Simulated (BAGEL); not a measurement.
# C6H12 (cis-2-hexene): HF/STO-3G (density fitting with cc-pvqz-jkfit)

Aim: the vertical ionisation energy of C6H12 (cis-2-hexene) at HF/STO-3G (density fitting with cc-pvqz-jkfit), from 2 runs. 

The calculation is run with BAGEL 1.2.2.

1 further run of the same task is left out (set aside as unsound or not needed). Runs told in other sessions of the task aren't counted.

## (1) The molecule

The species is C6H12 (18 atoms), meant as a singlet with charge 0. SMILES: `C/C=C\CCC`. Geometry: relaxed at PBE0-D4/def2-TZVP. This is one conformer, not always the lowest.

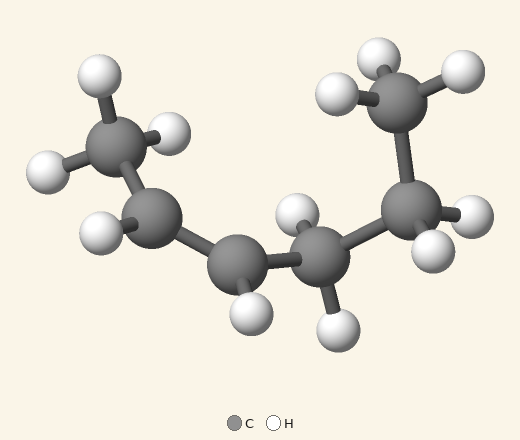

Viewed from a chosen angle; carbon grey, hydrogen white.

## (2) A single-point energy at HF/STO-3G (density fitting with cc-pvqz-jkfit)

Contents of input.json:

```json
{ "bagel": [

{
  "title": "molecule",
  "basis": "sto-3g",
  "df_basis": "cc-pvqz-jkfit",
  "angstrom": true,
  "geometry": [
    { "atom": "C", "xyz": [   -1.976330,   -1.195200,    0.490500 ] },
    { "atom": "C", "xyz": [   -0.700410,   -1.141990,    1.260060 ] },
    { "atom": "C", "xyz": [    0.515560,   -0.869330,    0.794430 ] },
    { "atom": "C", "xyz": [    0.908880,   -0.538960,   -0.607840 ] },
    { "atom": "C", "xyz": [    1.408940,    0.899720,   -0.755100 ] },
    { "atom": "C", "xyz": [    0.322050,    1.933110,   -0.517000 ] },
    { "atom": "H", "xyz": [   -2.441680,   -2.182390,    0.576380 ] },
    { "atom": "H", "xyz": [   -1.841300,   -0.977900,   -0.568860 ] },
    { "atom": "H", "xyz": [   -2.697930,   -0.475590,    0.890600 ] },
    { "atom": "H", "xyz": [   -0.791610,   -1.351790,    2.323840 ] },
    { "atom": "H", "xyz": [    1.334450,   -0.863100,    1.512390 ] },
    { "atom": "H", "xyz": [    1.708210,   -1.222040,   -0.918320 ] },
    { "atom": "H", "xyz": [    0.076880,   -0.703380,   -1.298160 ] },
    { "atom": "H", "xyz": [    2.235560,    1.064650,   -0.054580 ] },
    { "atom": "H", "xyz": [    1.827870,    1.027720,   -1.758470 ] },
    { "atom": "H", "xyz": [   -0.491480,    1.818570,   -1.239470 ] },
    { "atom": "H", "xyz": [   -0.107820,    1.828240,    0.482020 ] },
    { "atom": "H", "xyz": [    0.710170,    2.949700,   -0.612440 ] }
  ]
},
{ "title": "hf" },
{ "title": "print", "file": "orbitals.molden", "orbitals": true }

]}
```

Command:

```bash
$ BAGEL_NUM_THREADS=1 BAGEL input.json > input.out
```

What it wrote:

```text
* using 1 threads per process

  ===============================================================
  ===============================================================

  *** Geometry ***

  { "atom" : "C", "xyz" : [     -3.734722,     -2.258601,      0.926911 ] },
  { "atom" : "C", "xyz" : [     -1.323583,     -2.158048,      2.381168 ] },
  { "atom" : "C", "xyz" : [      0.974267,     -1.642796,      1.501255 ] },
  { "atom" : "C", "xyz" : [      1.717534,     -1.018487,     -1.148651 ] },
  { "atom" : "C", "xyz" : [      2.662511,      1.700224,     -1.426932 ] },
  { "atom" : "C", "xyz" : [      0.608586,      3.653048,     -0.976988 ] },
  { "atom" : "H", "xyz" : [     -4.614106,     -4.124119,      1.089200 ] },
  { "atom" : "H", "xyz" : [     -3.479553,     -1.847963,     -1.074990 ] },
  { "atom" : "H", "xyz" : [     -5.098349,     -0.898735,      1.682990 ] },
  { "atom" : "H", "xyz" : [     -1.495926,     -2.554513,      4.391421 ] },
  { "atom" : "H", "xyz" : [      2.521745,     -1.631023,      2.858003 ] },
  { "atom" : "H", "xyz" : [      3.228049,     -2.309321,     -1.735373 ] },
  { "atom" : "H", "xyz" : [      0.145282,     -1.329196,     -2.453167 ] },
  { "atom" : "H", "xyz" : [      4.224596,      2.011897,     -0.103141 ] },
  { "atom" : "H", "xyz" : [      3.454174,      1.942109,     -3.323027 ] },
  { "atom" : "H", "xyz" : [     -0.928763,      3.436599,     -2.342259 ] },
  { "atom" : "H", "xyz" : [     -0.203750,      3.454873,      0.910886 ] },
  { "atom" : "H", "xyz" : [      1.342027,      5.574125,     -1.157344 ] },

  Number of auxiliary basis functions:     1248

  Since a DF basis is specified, we compute 2- and 3-index integrals:
    o Being stored without compression. Storage requirement is 0.018 GB

  Number of basis functions:       42
  Number of electrons      :       48

    * METHOD: MOLECULE                             3.72

  *** RHF ***

  === Nuclear Repulsion ===
   237.1281359998

      * DIIS with orbital gradients will be used.

  === RHF iteration (sto-3g) ===
      0       -231.36102736          0.00659541           0.22
      1       -231.39784098          0.00168364           0.22
      2       -231.40019863          0.00030025           0.22
      3       -231.40025790          0.00002301           0.22
      4       -231.40025817          0.00000933           0.22
      5       -231.40025822          0.00000132           0.22
      6       -231.40025822          0.00000043           0.22
      7       -231.40025822          0.00000016           0.22
      8       -231.40025822          0.00000003           0.22
      9       -231.40025822          0.00000001           0.22
    * SCF iteration converged.

    * Permanent dipole moment:
           (    0.014961,    -0.012862,     0.046876) a.u.

    * METHOD: HF                                   2.67

    * METHOD: PRINT                                0.01

  ===============================================================
```

It took 6.6 s on 1 thread of Arm Neoverse N1, shared host; peak memory 0.15 GiB.

## (3) The doublet cation, same level

Contents of hf.json:

```json
{ "bagel": [

{
  "title": "molecule",
  "basis": "sto-3g",
  "df_basis": "cc-pvqz-jkfit",
  "angstrom": true,
  "geometry": [
    { "atom": "C", "xyz": [   -1.976330,   -1.195200,    0.490500 ] },
    { "atom": "C", "xyz": [   -0.700410,   -1.141990,    1.260060 ] },
    { "atom": "C", "xyz": [    0.515560,   -0.869330,    0.794430 ] },
    { "atom": "C", "xyz": [    0.908880,   -0.538960,   -0.607840 ] },
    { "atom": "C", "xyz": [    1.408940,    0.899720,   -0.755100 ] },
    { "atom": "C", "xyz": [    0.322050,    1.933110,   -0.517000 ] },
    { "atom": "H", "xyz": [   -2.441680,   -2.182390,    0.576380 ] },
    { "atom": "H", "xyz": [   -1.841300,   -0.977900,   -0.568860 ] },
    { "atom": "H", "xyz": [   -2.697930,   -0.475590,    0.890600 ] },
    { "atom": "H", "xyz": [   -0.791610,   -1.351790,    2.323840 ] },
    { "atom": "H", "xyz": [    1.334450,   -0.863100,    1.512390 ] },
    { "atom": "H", "xyz": [    1.708210,   -1.222040,   -0.918320 ] },
    { "atom": "H", "xyz": [    0.076880,   -0.703380,   -1.298160 ] },
    { "atom": "H", "xyz": [    2.235560,    1.064650,   -0.054580 ] },
    { "atom": "H", "xyz": [    1.827870,    1.027720,   -1.758470 ] },
    { "atom": "H", "xyz": [   -0.491480,    1.818570,   -1.239470 ] },
    { "atom": "H", "xyz": [   -0.107820,    1.828240,    0.482020 ] },
    { "atom": "H", "xyz": [    0.710170,    2.949700,   -0.612440 ] }
  ]
},
{ "title": "uhf", "charge": 1, "nopen": 1 },
{ "title": "print", "file": "orbitals.molden", "orbitals": true }

]}
```

Command:

```bash
$ BAGEL_NUM_THREADS=1 BAGEL hf.json > hf.out
```

What it wrote:

```text
* using 1 threads per process

  ===============================================================
  ===============================================================

  *** Geometry ***

  { "atom" : "C", "xyz" : [     -3.734722,     -2.258601,      0.926911 ] },
  { "atom" : "C", "xyz" : [     -1.323583,     -2.158048,      2.381168 ] },
  { "atom" : "C", "xyz" : [      0.974267,     -1.642796,      1.501255 ] },
  { "atom" : "C", "xyz" : [      1.717534,     -1.018487,     -1.148651 ] },
  { "atom" : "C", "xyz" : [      2.662511,      1.700224,     -1.426932 ] },
  { "atom" : "C", "xyz" : [      0.608586,      3.653048,     -0.976988 ] },
  { "atom" : "H", "xyz" : [     -4.614106,     -4.124119,      1.089200 ] },
  { "atom" : "H", "xyz" : [     -3.479553,     -1.847963,     -1.074990 ] },
  { "atom" : "H", "xyz" : [     -5.098349,     -0.898735,      1.682990 ] },
  { "atom" : "H", "xyz" : [     -1.495926,     -2.554513,      4.391421 ] },
  { "atom" : "H", "xyz" : [      2.521745,     -1.631023,      2.858003 ] },
  { "atom" : "H", "xyz" : [      3.228049,     -2.309321,     -1.735373 ] },
  { "atom" : "H", "xyz" : [      0.145282,     -1.329196,     -2.453167 ] },
  { "atom" : "H", "xyz" : [      4.224596,      2.011897,     -0.103141 ] },
  { "atom" : "H", "xyz" : [      3.454174,      1.942109,     -3.323027 ] },
  { "atom" : "H", "xyz" : [     -0.928763,      3.436599,     -2.342259 ] },
  { "atom" : "H", "xyz" : [     -0.203750,      3.454873,      0.910886 ] },
  { "atom" : "H", "xyz" : [      1.342027,      5.574125,     -1.157344 ] },

  Number of auxiliary basis functions:     1248

  Since a DF basis is specified, we compute 2- and 3-index integrals:
    o Being stored without compression. Storage requirement is 0.018 GB

  Number of basis functions:       42
  Number of electrons      :       48

    * METHOD: MOLECULE                             3.69

  *** Open-shell HF ***

  === Nuclear Repulsion ===
   237.1281359998

      * DIIS with orbital gradients will be used.

  === UHF iteration (sto-3g) ===
      0       -231.07003792          0.02068381           0.44
      1       -231.15137985          0.00460425           0.44
      2       -231.15651219          0.00155932           0.44
      3       -231.15740307          0.00057951           0.44
      4       -231.15760060          0.00019810           0.44
      5       -231.15763600          0.00003757           0.44
      6       -231.15763804          0.00001806           0.44
      7       -231.15763863          0.00001035           0.44
      8       -231.15763887          0.00000417           0.44
      9       -231.15763889          0.00000121           0.44
     10       -231.15763889          0.00000037           0.44
     11       -231.15763889          0.00000017           0.44
     12       -231.15763889          0.00000008           0.44
     13       -231.15763889          0.00000004           0.44
     14       -231.15763890          0.00000002           0.44
     15       -231.15763889          0.00000001           0.44
    * SCF iteration converged.

    * S^2 (UHF) is 0.7551

    * Permanent dipole moment:
           (    0.354677,     1.368313,    -1.170297) a.u.

    * METHOD: UHF                                  7.54

    * METHOD: PRINT                                0.01

  ===============================================================
```

It took 11 s on 1 thread of Arm Neoverse N1, shared host; peak memory 0.15 GiB.

## (4) Outcome

At HF/STO-3G (density fitting with cc-pvqz-jkfit):

| quantity | value |
| --- | --- |
| singlet C6H12: total energy | -231.40026 Eh |
| singlet C6H12: dipole moment | 0.13 D |
| singlet C6H12: HOMO energy | -7.85 eV |
| singlet C6H12: LUMO energy | 8.80 eV |
| singlet C6H12: HOMO–LUMO gap | 16.66 eV |
| doublet cation: total energy | -231.15764 Eh |
| doublet cation: ⟨S²⟩ | 0.755 |
| vertical ionisation energy (to the doublet cation) | 6.602 eV |

In words: Removing an electron at fixed nuclei costs 6.60 eV (152 kcal/mol). −ε(HOMO) before ionisation, 7.85 eV, is 1.25 eV above this ionisation energy. In a minimal basis such a difference can be off by several eV, whatever the method.
